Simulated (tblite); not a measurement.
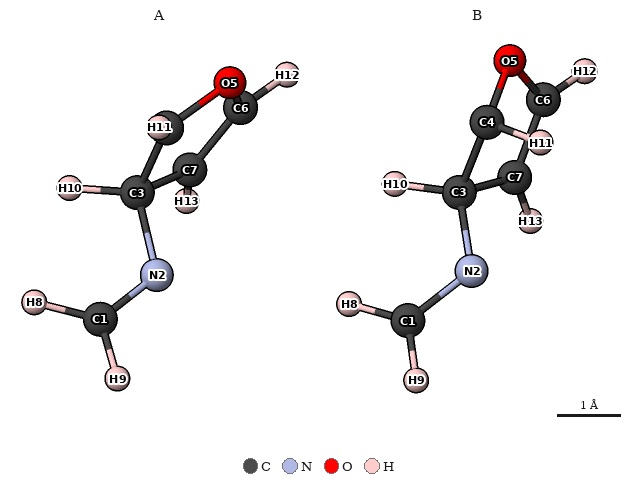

Two geometries of C$_{5}$H$_{6}$NO (multiplicity 2), drawn at one scale. One is the start of a relaxation, the other its converged end. A ball-and-stick model, seen from a free direction.

Computed with tblite, GFN2-xTB geometry optimisation, gas phase. 

Which of the two is the end point?

Answer. Structure A is the relaxed one. Over 87 geometry steps the energy falls by 1.288 eV. The atom that moves furthest after the best rigid fit is H11 (1.07 Å). Largest moves by element: H 1.07 Å, O 0.74 Å, N 0.37 Å, C 0.32 Å. Near-neighbour distances that change, for instance: C4–O5 1.428 → 1.353 Å, O5–C6 1.402 → 1.353 Å, C1–N2 1.296 → 1.251 Å, C3–C4 1.525 → 1.491 Å. Bond angles that change, for instance: C3–C4–H11 110.1° → 127.4°, C3–C4–O5 100.3° → 111.4°, O5–C6–H12 126.1° → 116.2°. Groups turn about N2–C3 by about 25°. Cost: 0.43 s on 1 thread of Arm Neoverse V1, with other jobs on the host.
